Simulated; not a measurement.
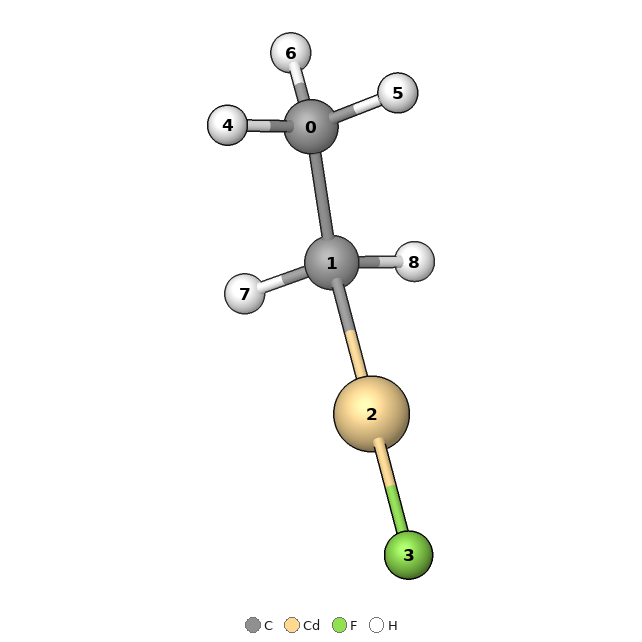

Starting geometry of the run. Atoms are numbered from 0, in the order of the input.

The calculation was set up as follows.

```yaml
crystal:
  periodic: [false, false, false]
  atoms:
    - {symbol: C, position_ang: [-0.514322, 1.056236, -0.163880]}
    - {symbol: C, position_ang: [0.134016, -0.054938, 0.649747]}
    - {symbol: Cd, position_ang: [0.744493, -1.720649, -0.467602]}
    - {symbol: F, position_ang: [1.314001, -3.272341, -1.503022]}
    - {symbol: H, position_ang: [0.160247, 1.459270, -0.922527]}
    - {symbol: H, position_ang: [-1.416227, 0.717921, -0.678795]}
    - {symbol: H, position_ang: [-0.806975, 1.890991, 0.482274]}
    - {symbol: H, position_ang: [1.022392, 0.307997, 1.171835]}
    - {symbol: H, position_ang: [-0.549127, -0.430987, 1.414870]}
basis:
  gaussian: {orbitals: def2-SVP}
hamiltonian: {xc: {name: revPBE}}
md: {timestep: 1 fs, n_steps: 30, ensemble: nvt_langevin, temperature: 1000, initial_velocities: maxwell_boltzmann, friction: 0.01, seed: 363}
```

It was started with:

```sh
dft run in.yaml --threads 4 --pin off --events-out ev --progress --plain --max-ram 10444MiB
```

Result (its end):

```
mean field -9432.22394417 eV, -346.6278365573 hartree, gradient 1.6e-5 eV, S^2 0.000000; 1 other end points of the search recorded, 0 dependent functions left out
the calculation of the forces begins
reference -9432.22400058 eV, -346.6278386301 hartree; 23, 23 occupied and 75, 75 virtual orbitals, 1062 factors
md step    30: t =    30.00 fs  T =   675.2 K  F+E_penalty+E_count = -9432.22394417 eV  E_kin = 0.785430 eV  (29 SCF iters)
Total energy: -9432.22400058 eV, -346.6278386301 hartree
Atom 0 at    -0.189968     1.127432    -0.298724 Å, force     3.951741    -1.958354    -0.971482 eV/Å
Atom 1 at     0.248295    -0.024774     0.640542 Å, force     1.895518    -0.381435     0.519266 eV/Å
Atom 2 at     0.742256    -1.735862    -0.479742 Å, force     0.154572    -0.474807    -0.145320 eV/Å
Atom 3 at     0.942221    -3.393073    -1.528078 Å, force     0.075769     0.060115     0.006220 eV/Å
Atom 4 at     0.801968     1.553138    -0.737624 Å, force    -1.326282    -0.049017     0.663615 eV/Å
Atom 5 at    -0.617784     0.648914    -1.196203 Å, force    -0.911117     0.554968     0.089580 eV/Å
Atom 6 at    -0.717275     1.862196     0.227196 Å, force    -1.499441     1.740882     0.652425 eV/Å
Atom 7 at     1.029120     0.052286     1.485775 Å, force    -0.113938     0.925911    -1.388746 eV/Å
Atom 8 at    -0.458813    -0.476843     1.290784 Å, force    -2.226822    -0.418263     0.574440 eV/Å
Dipole moment:    -0.098974     0.575219     0.332679 e Å
```

The calculation finished and met its thresholds.

A run of the calculation behind this (9 atoms in its input) needed 13 s (wall time) on 4 threads of AMD EPYC 9R45. The host was shared with other jobs. The program was a development build.
